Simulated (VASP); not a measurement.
# The band structure of CdF₂, by element

CdF₂ in the cubic space group Fm3̄m, a = 5.397 Å. A PBEsol calculation by VASP (9 × 9 × 9 k-points). The size of the dots shows how much of each state lies on each element, as shares of the weight projected on atoms.

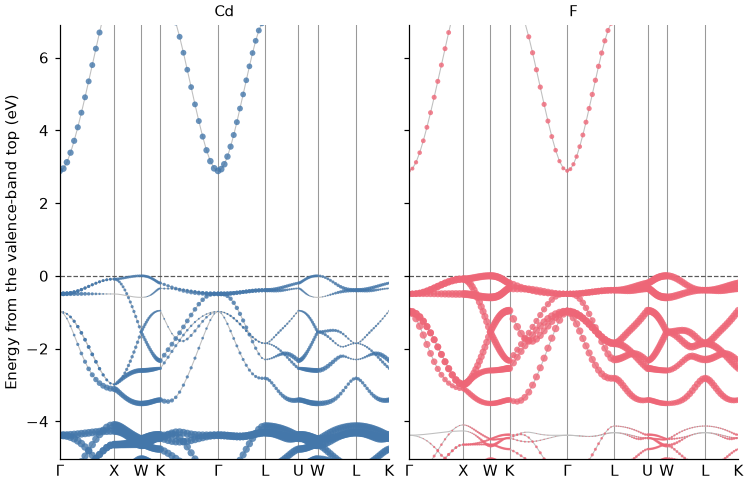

At the valence-band top, at W, 87 % of the weight lies on F and 13 % on Cd. At the conduction-band bottom, at Γ, 75 % of the weight lies on Cd and 25 % on F. Along this path the valence-band top lies at W and the conduction-band bottom at Γ. That makes an indirect gap of 2.89 eV. Vertical transitions start at 3.38 eV, at Γ. PBEsol as a rule gives too small a gap, so the measured one is probably larger. The run leaves out spin–orbit coupling, which splits some of these bands by up to a few tenths of an eV.

Measured cost: 98 s on 1 MPI rank of AMD EPYC 7R43 (Zen 3), shared host (VASP, SCF and bands, PBEsol, CdF2, 3 atoms, k-mesh 9×9×9, cutoff 520 eV).
